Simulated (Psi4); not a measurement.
# H2SO4 (sulfuric acid) at MP2/def2-SVP

Aim: the energy change on altering one bond length of H2SO4 (sulfuric acid) at MP2/def2-SVP, from 2 runs. 

Program for the calculation: Psi4 1.11.

3 further runs of the same task are left out: 3 that didn't finish.

## 1. The structure to begin with

The species is H2SO4 (7 atoms), meant as a singlet with charge 0. SMILES: `O=S(=O)(O)O`. The shape is that of a PBE0-D4/def2-TZVP optimisation. This is one conformer, not always the lowest.

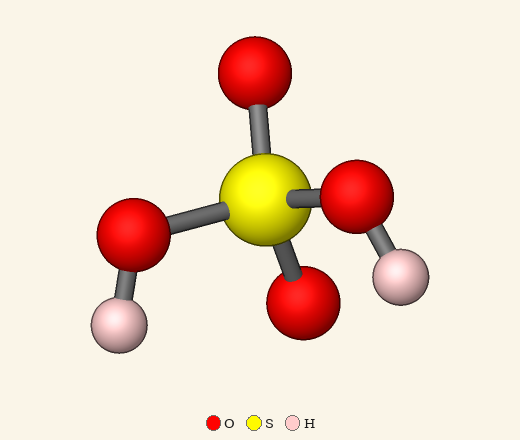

The structure, seen from a chosen angle (oxygen red, sulfur yellow, hydrogen pink).

## 2. A single-point energy at MP2/def2-SVP

input.dat

```
memory 2200 MB

molecule geom {
  0 1
  O
  S 1 r2
  O 2 r3 1 a3
  O 2 r4 1 a4 3 d4
  O 2 r5 1 a5 4 d5
  H 4 r6 2 a6 1 d6
  H 5 r7 2 a7 1 d7

  r2 = 1.408913
  r3 = 1.425718
  a3 = 123.82929
  r4 = 1.579428
  a4 = 106.43833
  d4 = 125.77703
  r5 = 1.579749
  a5 = 106.5234
  d5 = 108.45972
  r6 = 0.966343
  a6 = 108.8491
  d6 = -151.01005
  r7 = 0.966322
  a7 = 108.80039
  d7 = 149.94605
  symmetry c1
  no_reorient
  no_com
}

set {
  reference rhf
  puream true
  e_convergence 1e-09
  d_convergence 1e-08
  scf_type pk
  num_frozen_docc 9
  mp2_type conv
}

result, w = energy('mp2/def2-SVP', return_wfn=True)
```

On the command line:

```console
$ psi4 input.dat output.dat -n 1
```

output.dat, shortened:

```text
[...]
  Running in c1 symmetry.
[...]
  Nuclear repulsion =  290.883758388215995
[...]
  Multiplicity = 1
[...]
  Nalpha       = 25
  Nbeta        = 25
[...]
    Number of basis functions: 84
[...]
   @RHF iter   1:  -697.42205795113466    4.63622e-01   9.55823e-03 ADIIS/DIIS
[...]
   @RHF iter  12:  -697.67890987299870   -6.82121e-12   7.47661e-09 DIIS
[...]
    Orbital Energies [Eh]
    ---------------------
    Doubly Occupied:
       1A    -92.263230     2A    -20.651607     3A    -20.651542
       4A    -20.584724     5A    -20.572001     6A     -9.259059
       7A     -6.950455     8A     -6.950398     9A     -6.950239
      10A     -1.578001    11A     -1.433118    12A     -1.403590
      13A     -1.389731    14A     -0.935667    15A     -0.835481
      16A     -0.769491    17A     -0.732413    18A     -0.707358
      19A     -0.643299    20A     -0.637334    21A     -0.591539
      22A     -0.568106    23A     -0.534377    24A     -0.527747
      25A     -0.510662
[...]
  @RHF Final Energy:  -697.67890987299870
   => Energetics <=
    Nuclear Repulsion Energy =            290.8837583882159947
    One-Electron Energy =               -1539.8630055843348146
    Two-Electron Energy =                 551.3003373231201749
    Total Energy =                       -697.6789098729987018
[...]
 Multipole Moments:
 ------------------------------------------------------------------------------------
     Multipole            Electronic (a.u.)      Nuclear  (a.u.)        Total (a.u.)
 ------------------------------------------------------------------------------------
 L = 1.  Multiply by 2.5417464519 to convert [e a0] to [Debye]
 Dipole X            :          0.0020635           -0.0080963           -0.0060328
 Dipole Y            :         -0.4421237            0.8514020            0.4092783
 Dipole Z            :         -0.6110687            2.2987966            1.6877279
 Magnitude           :                                                    1.7366550
[...]
	SCS-MP2 Total Energy (a.u.)        :  -698.52378732786144
	SOS-MP2 Total Energy (a.u.)        :  -698.50610878991392
	SCSN-MP2 Total Energy (a.u.)       :  -698.10822257500149
[...]
	SOS-PI-MP2 Total Energy (a.u.)     :  -698.56973947583049
[...]
	MP2 Total Energy (a.u.)            :  -698.55914440375670
[...]
```

Run time: 3.9 s. Hardware: 1 thread of Intel Xeon Platinum 8488C (Sapphire Rapids), shared host; peak memory 0.4 GiB.

## 3. The distorted shape

input.json

```json
{
 "schema_name": "qcschema_input",
 "schema_version": 1,
 "molecule": {
  "schema_name": "qcschema_molecule",
  "schema_version": 2,
  "symbols": ["O", "S", "O", "O", "O", "H", "H"],
  "geometry": [2.10023595, -2.87430367, 3.25915773, 1.33727792, -0.77234241, 1.81404637, -1.77864802, -1.03214951, -1.89299535, 0.29978048, 1.25049603, 3.74797319, 3.83489114, 0.5282616, 0.82292281, -0.96986981, 2.26544903, 2.9157567, 3.48549968, 1.32742678, -0.78139797],
  "molecular_charge": 0,
  "molecular_multiplicity": 1,
  "fix_symmetry": "c1"
 },
 "driver": "energy",
 "model": {
  "method": "mp2",
  "basis": "def2-SVP"
 },
 "keywords": {
  "puream": true,
  "e_convergence": 1e-09,
  "d_convergence": 1e-08,
  "scf_type": "pk",
  "num_frozen_docc": 9,
  "mp2_type": "conv"
 }
}
```

On the command line:

```console
$ psi4 --qcschema input.json -n 1 --memory 2200MB
```

stdout, shortened:

```text
[...]
  Running in c1 symmetry.
[...]
  Nuclear repulsion =  257.002557921669506
[...]
  Multiplicity = 1
[...]
  Nalpha       = 25
  Nbeta        = 25
[...]
    Number of basis functions: 84
[...]
   @RHF iter   1:  -696.66428122291484    4.10064e-02   1.26935e-02 DIIS/ADIIS
[...]
   @RHF iter  19:  -697.49147875684105   -3.75167e-12   6.09111e-09 DIIS
[...]
    Orbital Energies [Eh]
    ---------------------
    Doubly Occupied:
       1A    -92.174625     2A    -20.674298     3A    -20.638330
       4A    -20.638307     5A    -20.553309     6A     -9.185206
       7A     -6.874160     8A     -6.874003     9A     -6.870473
      10A     -1.526400    11A     -1.418729    12A     -1.381587
      13A     -1.219030    14A     -0.938078    15A     -0.813843
      16A     -0.778593    17A     -0.691652    18A     -0.664412
      19A     -0.618013    20A     -0.577774    21A     -0.576285
      22A     -0.560315    23A     -0.559712    24A     -0.511257
      25A     -0.433447
[...]
  @RHF Final Energy:  -697.49147875684105
   => Energetics <=
    Nuclear Repulsion Energy =            257.0025579216695064
    One-Electron Energy =               -1473.4843997547532126
    Two-Electron Energy =                 518.9903630762427156
    Total Energy =                       -697.4914787568410475
[...]
 Multipole Moments:
 ------------------------------------------------------------------------------------
     Multipole            Electronic (a.u.)      Nuclear  (a.u.)        Total (a.u.)
 ------------------------------------------------------------------------------------
 L = 1.  Multiply by 2.5417464519 to convert [e a0] to [Debye]
 Dipole X            :         -0.6039038            0.0687017           -0.5352021
 Dipole Y            :         -0.8184107            2.3378396            1.5194289
 Dipole Z            :         -0.5245469           -0.5098760           -1.0344229
 Magnitude           :                                                    1.9144546
[...]
	SCS-MP2 Total Energy (a.u.)        :  -698.29691089669438
	SOS-MP2 Total Energy (a.u.)        :  -698.28511442417755
	SCSN-MP2 Total Energy (a.u.)       :  -697.87610231046290
[...]
	SOS-PI-MP2 Total Energy (a.u.)     :  -698.34616332166502
[...]
	MP2 Total Energy (a.u.)            :  -698.32050384172771
[...]
```

The result, in JSON:

```text
{
 "driver": "energy",
 "model": {
  "method": "mp2",
  "basis": "def2-SVP"
 },
 "success": true,
 "return_result": -698.3205038417277,
 "properties": {
  "calcinfo_nbasis": 84,
  "calcinfo_nmo": 84,
  "calcinfo_nalpha": 25,
  "calcinfo_nbeta": 25,
  "calcinfo_natom": 7,
  "nuclear_repulsion_energy": 257.0025579216695,
  "return_energy": -698.3205038417277,
  "scf_one_electron_energy": -1473.4843997547532,
  "scf_two_electron_energy": 518.9903630762427,
  "scf_dipole_moment": [-0.5352020954412473, 1.519428891988634, -1.0344229242446379],
  "scf_total_energy": -697.491478756841,
  "scf_iterations": 19,
  "mp2_same_spin_correlation_energy": -0.2185361100124513,
  "mp2_opposite_spin_correlation_energy": -0.6104889748742668,
  "mp2_singles_energy": 0.0,
  "mp2_doubles_energy": -0.829025084886718,
  "mp2_correlation_energy": -0.8290250848866663,
  "mp2_total_energy": -698.3205038417277
 }
}
```

Wall time 3.9 s (1 thread of Intel Xeon Platinum 8488C (Sapphire Rapids), shared host); peak memory 0.4 GiB.

## 4. Outcome

Level: MP2/def2-SVP, 9 core orbitals frozen.

| quantity | value |
| --- | --- |
| first shape: total energy | -698.55914 Eh |
| first shape: HOMO energy (Hartree–Fock orbitals) | -13.90 eV |
| first shape: LUMO energy (Hartree–Fock orbitals) | 3.68 eV |
| first shape: HOMO–LUMO gap (Hartree–Fock orbitals) | 17.57 eV |
| first shape: correlation energy (9 core orbitals frozen) | -880.2 mEh |
| distorted shape: total energy | -698.32050 Eh |
| distorted shape: HOMO energy (Hartree–Fock orbitals) | -11.79 eV |
| distorted shape: LUMO energy (Hartree–Fock orbitals) | 0.54 eV |
| distorted shape: HOMO–LUMO gap (Hartree–Fock orbitals) | 12.33 eV |
| distorted shape: correlation energy (9 core orbitals frozen) | -829.0 mEh |
| energy change with the S2–O3 bond stretched from 1.426 to 2.566 Å | 6.494 eV |

**Reading.** With the S2–O3 bond stretched from 1.426 to 2.566 Å the energy rises by 6.49 eV (150 kcal/mol). The first shape isn't relaxed at this level, so the change isn't measured from a minimum. A restricted reference can't describe the breaking bond well at this length.
